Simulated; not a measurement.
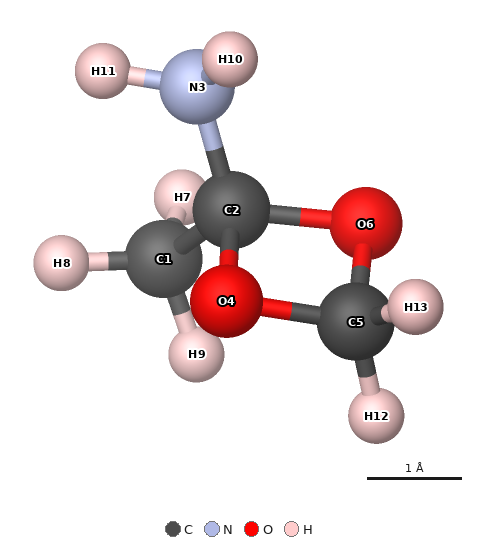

Fig. 1: The structure as given in the input (ball-and-stick view, seen at a tilt; atoms are numbered from 1 in the order of the input). Bond lengths as drawn: C–C 1.52 Å, C–H 1.11 to 1.12 Å, C–N 1.40 Å, C–O 1.42 to 1.48 Å and H–N 1.02 Å.

**C₃H₇NO₂: nudged elastic band (part 1 of 2)**

System: C₃H₇NO₂, SMILES CC1(N)OCO1.
Method: RKS PBE/def2-SVP.

It belongs to a series of runs on one base structure; here: band between the two ends. Figures and captions count atoms from 1; the log counts them from 0 in places.

Input
```yaml
crystal:
  periodic: [false, false, false]
  atoms:
    - { symbol: C, position_ang: [-0.842786, -1.077734, 0.606941] }
    - { symbol: C, position_ang: [0.215069, -0.194025, -0.041247] }
    - { symbol: "N", position_ang: [1.302418, -0.94222, -0.522609] }
    - { symbol: O, position_ang: [-0.395115, 0.764747, -0.984701] }
    - { symbol: C, position_ang: [-0.081441, 1.773798, -0.040611] }
    - { symbol: O, position_ang: [0.65215, 0.894356, 0.804902] }
    - { symbol: H, position_ang: [-0.395146, -1.665585, 1.431268] }
    - { symbol: H, position_ang: [-1.27994, -1.771677, -0.139304] }
    - { symbol: H, position_ang: [-1.657103, -0.449594, 1.01205] }
    - { symbol: H, position_ang: [1.927333, -0.378677, -1.107442] }
    - { symbol: H, position_ang: [1.024866, -1.797692, -1.011491] }
    - { symbol: H, position_ang: [-0.987398, 2.201317, 0.463142] }
    - { symbol: H, position_ang: [0.537591, 2.607987, -0.455998] }
basis:
  gaussian: { orbitals: def2-SVP }
hamiltonian:
  xc: pbe
neb:
  order_check: false
  images: 9
  f_tol: 0.05
  max_iterations: 60
  spring: 20.0
  final_atoms:
    - { symbol: C, position_ang: [-0.8769289, -1.07920278, 0.55051801] }
    - { symbol: C, position_ang: [0.14152263, -0.19832479, -0.16098547] }
    - { symbol: "N", position_ang: [1.0827898, -0.9563925, -0.87722042] }
    - { symbol: O, position_ang: [-0.46084662, 0.82310528, -0.98906552] }
    - { symbol: C, position_ang: [-0.06253827, 1.7754536, -0.00853371] }
    - { symbol: O, position_ang: [0.68104837, 0.83426292, 0.74648862] }
    - { symbol: H, position_ang: [-0.37887361, -1.70937487, 1.31488782] }
    - { symbol: H, position_ang: [-1.39143581, -1.73322498, -0.17950672] }
    - { symbol: H, position_ang: [-1.62691106, -0.44679661, 1.05982615] }
    - { symbol: H, position_ang: [1.86744954, -0.38513836, -1.20648179] }
    - { symbol: H, position_ang: [1.42359422, -1.77419979, -0.36454471] }
    - { symbol: H, position_ang: [-0.93149913, 2.2040027, 0.55604671] }
    - { symbol: H, position_ang: [0.55312685, 2.61083118, -0.42652896] }
  initial_path:
    images:
      - { positions_ang: [[-0.842786, -1.077734, 0.606941], [0.215069, -0.194025, -0.041247], [1.302418, -0.94222, -0.522609], [-0.395115, 0.764747, -0.984701], [-0.081441, 1.773798, -0.040611], [0.65215, 0.894356, 0.804902], [-0.395146, -1.665585, 1.431268], [-1.27994, -1.771677, -0.139304], [-1.657103, -0.449594, 1.01205], [1.927333, -0.378677, -1.107442], [1.024866, -1.797692, -1.011491], [-0.987398, 2.201317, 0.463142], [0.537591, 2.607987, -0.455998]] }
      - { positions_ang: [[-0.83189467, -1.08328612, 0.61141865], [0.20559691, -0.1949888, -0.05150674], [1.2816735, -0.93828665, -0.56633118], [-0.38526928, 0.76309186, -0.98593759], [-0.08918147, 1.77775076, -0.04896782], [0.65418391, 0.89477937, 0.78365418], [-0.38355818, -1.66160583, 1.42877907], [-1.28073376, -1.76555555, -0.127126], [-1.64991079, -0.44836149, 1.03528734], [1.97145845, -0.4174162, -0.99097143], [0.99909155, -1.77038368, -1.07154953], [-0.98541244, 2.19755506, 0.46748357], [0.51445427, 2.61170828, -0.46933252]] }
      - { positions_ang: [[-0.82100334, -1.08883825, 0.6158963], [0.19612482, -0.1959526, -0.06176648], [1.26092899, -0.9343533, -0.61005336], [-0.37542356, 0.76143672, -0.98717419], [-0.09692193, 1.78170352, -0.05732463], [0.65621782, 0.89520274, 0.76240637], [-0.37197035, -1.65762666, 1.42629013], [-1.28152752, -1.7594341, -0.114948], [-1.64271858, -0.44712897, 1.05852467], [2.01558391, -0.4561554, -0.87450087], [0.97331709, -1.74307536, -1.13160806], [-0.98342689, 2.19379311, 0.47182514], [0.49131754, 2.61542956, -0.48266704]] }
      - { positions_ang: [[-0.81011201, -1.09439037, 0.62037395], [0.18665273, -0.19691641, -0.07202622], [1.24018449, -0.93041996, -0.65377553], [-0.36557785, 0.75978158, -0.98841078], [-0.1046624, 1.78565627, -0.06568145], [0.65825172, 0.89562611, 0.74115855], [-0.36038253, -1.65364749, 1.4238012], [-1.28232128, -1.75331266, -0.10277], [-1.63552636, -0.44589646, 1.08176201], [2.05970936, -0.4948946, -0.7580303], [0.94754264, -1.71576703, -1.19166659], [-0.98144133, 2.19003117, 0.47616672], [0.46818081, 2.61915085, -0.49600155]] }
      - { positions_ang: [[-0.79922069, -1.0999425, 0.6248516], [0.17718064, -0.19788021, -0.08228596], [1.21943999, -0.92648661, -0.69749771], [-0.35573213, 0.75812644, -0.98964737], [-0.11240286, 1.78960903, -0.07403826], [0.66028563, 0.89604947, 0.71991074], [-0.3487947, -1.64966832, 1.42131227], [-1.28311504, -1.74719121, -0.090592], [-1.62833415, -0.44466395, 1.10499935], [2.10383482, -0.5336338, -0.64155973], [0.92176819, -1.68845871, -1.25172512], [-0.97945578, 2.18626922, 0.48050829], [0.44504408, 2.62287213, -0.50933607]] }
      - { positions_ang: [[-0.78832936, -1.10549462, 0.62932924], [0.16770855, -0.19884401, -0.0925457], [1.19869548, -0.92255326, -0.74121989], [-0.34588641, 0.7564713, -0.99088397], [-0.12014333, 1.79356179, -0.08239508], [0.66231954, 0.89647284, 0.69866292], [-0.33720688, -1.64568915, 1.41882333], [-1.2839088, -1.74106976, -0.078414], [-1.62114194, -0.44343143, 1.12823668], [2.14796027, -0.57237301, -0.52508917], [0.89599373, -1.66115039, -1.31178365], [-0.97747022, 2.18250728, 0.48484986], [0.42190735, 2.62659341, -0.52267059]] }
      - { positions_ang: [[-0.80604927, -1.10023625, 0.613567], [0.16247137, -0.19874017, -0.10623366], [1.17551435, -0.92932111, -0.76842], [-0.36887845, 0.7697981, -0.99052028], [-0.10862232, 1.78994015, -0.0676228], [0.66606531, 0.88403086, 0.70822806], [-0.34554023, -1.65842629, 1.39803623], [-1.3054142, -1.7395008, -0.09863255], [-1.62229576, -0.44410447, 1.11455458], [2.09185813, -0.53492608, -0.66136769], [1.00151383, -1.68376027, -1.12233586], [-0.968276, 2.18680636, 0.49908923], [0.44815125, 2.62344096, -0.50344226]] }
      - { positions_ang: [[-0.82376918, -1.09497788, 0.59780475], [0.15723418, -0.19863632, -0.11992161], [1.15233321, -0.93608896, -0.7956201], [-0.3918705, 0.78312489, -0.99015659], [-0.0971013, 1.78631851, -0.05285053], [0.66981107, 0.87158887, 0.7177932], [-0.35387357, -1.67116343, 1.37724912], [-1.3269196, -1.73793185, -0.11885109], [-1.62344959, -0.44477751, 1.10087247], [2.03575598, -0.49747915, -0.79764622], [1.10703393, -1.70637015, -0.93288807], [-0.95908178, 2.19110545, 0.5133286], [0.47439515, 2.62028852, -0.48421394]] }
      - { positions_ang: [[-0.84148908, -1.08971951, 0.5820425], [0.151997, -0.19853248, -0.13360956], [1.12915207, -0.94285681, -0.82282021], [-0.41486254, 0.79645169, -0.9897929], [-0.08558029, 1.78269687, -0.03807825], [0.67355684, 0.85914689, 0.72735834], [-0.36220692, -1.68390058, 1.35646202], [-1.34842501, -1.73636289, -0.13906964], [-1.62460341, -0.44545054, 1.08719036], [1.97965384, -0.46003222, -0.93392474], [1.21255402, -1.72898003, -0.74344029], [-0.94988757, 2.19540453, 0.52756797], [0.50063905, 2.61713607, -0.46498561]] }
      - { positions_ang: [[-0.85920899, -1.08446114, 0.56628026], [0.14675981, -0.19842863, -0.14729752], [1.10597093, -0.94962466, -0.85002032], [-0.43785458, 0.80977848, -0.98942921], [-0.07405928, 1.77907524, -0.02330598], [0.6773026, 0.8467049, 0.73692348], [-0.37054027, -1.69663772, 1.33567492], [-1.36993041, -1.73479393, -0.15928818], [-1.62575724, -0.44612358, 1.07350826], [1.92355169, -0.42258529, -1.07020327], [1.31807412, -1.75158991, -0.5539925], [-0.94069335, 2.19970362, 0.54180734], [0.52688295, 2.61398363, -0.44575728]] }
      - { positions_ang: [[-0.8769289, -1.07920278, 0.55051801], [0.14152263, -0.19832479, -0.16098547], [1.0827898, -0.9563925, -0.87722042], [-0.46084662, 0.82310528, -0.98906552], [-0.06253827, 1.7754536, -0.00853371], [0.68104837, 0.83426292, 0.74648862], [-0.37887361, -1.70937487, 1.31488782], [-1.39143581, -1.73322498, -0.17950672], [-1.62691106, -0.44679661, 1.05982615], [1.86744954, -0.38513836, -1.20648179], [1.42359422, -1.77419979, -0.36454471], [-0.93149913, 2.2040027, 0.55604671], [0.55312685, 2.61083118, -0.42652896]] }
```

Launched with:
```bash
dft run input.yaml --threads 2 --pin off --max-ram 3072MiB --backend cpu --events-out ev --progress --plain --runs-dir out
```

What the program printed
```
Engine: dft, x86_64-unknown-linux-gnu
Functional definition: PBE
  parameter kappa = 0.804
  parameter beta = 0.06672455060314922
  exchange = pbe_x(kappa = kappa, mu = beta*pi^2/3)
  correlation = pbe_c(beta = beta)
1338 factors; their error is unknown
mean field evaluation 1: about -8780.3960 eV, gradient 7.3e1 eV
mean field evaluation 2: about -8766.8455 eV, gradient 1.1e2 eV
mean field evaluation 4: about -8791.5362 eV, gradient 6.2e0 eV
mean field evaluation 8: about -8791.5454 eV, gradient 3.1e-1 eV
mean field evaluation 16: about -8791.5456 eV, gradient 1.4e-4 eV
mean field -8791.54557647 eV, -323.0833408115 hartree, gradient 1.6e-5 eV, S^2 0.000000; 0 other end points of the search recorded, 0 dependent functions left out
the calculation of the forces begins
reference -8791.54560890 eV, -323.0833420036 hartree; 24, 24 occupied and 95, 95 virtual orbitals, 1338 factors
1338 factors; their error is unknown
mean field evaluation 32: about -8791.5456 eV, gradient 2.1e-3 eV
mean field -8791.54559135 eV, -323.0833413585 hartree, gradient 1.8e-5 eV, S^2 0.000000; 0 other end points of the search recorded, 0 dependent functions left out
[... from here on the field's lines of each further geometry are left out, up to the last ...]
NEB iter   1: max|band force component| = 2.320e1 eV/Å  barrier→ = 2.4600 eV  barrier← = 2.4600 eV  Δτ_max = 0.1974 Å  (321 SCF iters)
NEB iter   2: max|band force component| = 1.573e0 eV/Å  barrier→ = 0.3403 eV  barrier← = 0.3403 eV  Δτ_max = 0.1874 Å  (286 SCF iters)
NEB iter   3: max|band force component| = 1.196e0 eV/Å  barrier→ = 0.2009 eV  barrier← = 0.2009 eV  Δτ_max = 0.1994 Å  (267 SCF iters)
NEB iter   4: max|band force component| = 1.619e0 eV/Å  barrier→ = 0.1538 eV  barrier← = 0.1538 eV  Δτ_max = 0.1973 Å  (265 SCF iters)
NEB iter   5: max|band force component| = 1.682e0 eV/Å  barrier→ = 0.1426 eV  barrier← = 0.1426 eV  Δτ_max = 0.1683 Å  (284 SCF iters)
NEB iter   6: max|band force component| = 6.333e-1 eV/Å  barrier→ = 0.0631 eV  barrier← = 0.0631 eV  Δτ_max = 0.1972 Å  (263 SCF iters)
NEB iter   7: max|band force component| = 4.661e-1 eV/Å  barrier→ = 0.0725 eV  barrier← = 0.0725 eV  CI = image 6  Δτ_max = 0.0797 Å  (263 SCF iters)
NEB iter   8: max|band force component| = 1.866e-1 eV/Å  barrier→ = 0.0620 eV  barrier← = 0.0620 eV  CI = image 6  Δτ_max = 0.0400 Å  (271 SCF iters)
NEB iter   9: max|band force component| = 2.016e-1 eV/Å  barrier→ = 0.0631 eV  barrier← = 0.0632 eV  CI = image 6  Δτ_max = 0.0201 Å  (277 SCF iters)
NEB iter  10: max|band force component| = 7.455e-2 eV/Å  barrier→ = 0.0626 eV  barrier← = 0.0626 eV  CI = image 6  Δτ_max = 0.0082 Å  (280 SCF iters)
the calculation of the forces begins
reference -8791.54251746 eV, -323.0832283952 hartree; 24, 24 occupied and 95, 95 virtual orbitals, 1338 factors
1338 factors; their error is unknown
mean field -8791.48320067 eV, -323.0810485431 hartree, gradient 2.1e-5 eV, S^2 0.000000; 1 other end points of the search recorded, 0 dependent functions left out
the calculation of the forces begins
reference -8791.48323292 eV, -323.0810497284 hartree; 24, 24 occupied and 95, 95 virtual orbitals, 1338 factors
NEB iter  11: max|band force component| = 2.404e-2 eV/Å  barrier→ = 0.0624 eV  barrier← = 0.0624 eV  CI = image 6  Δτ_max = 0.0000 Å  (546 SCF iters)
```

The PBE/def2-SVP path search behind this (13 atoms in its input) took 3 min on 2 threads of Intel Xeon Platinum 8488C (Sapphire Rapids), with a peak memory of 0.18 GiB. The host was shared with other jobs. The program was a development build.
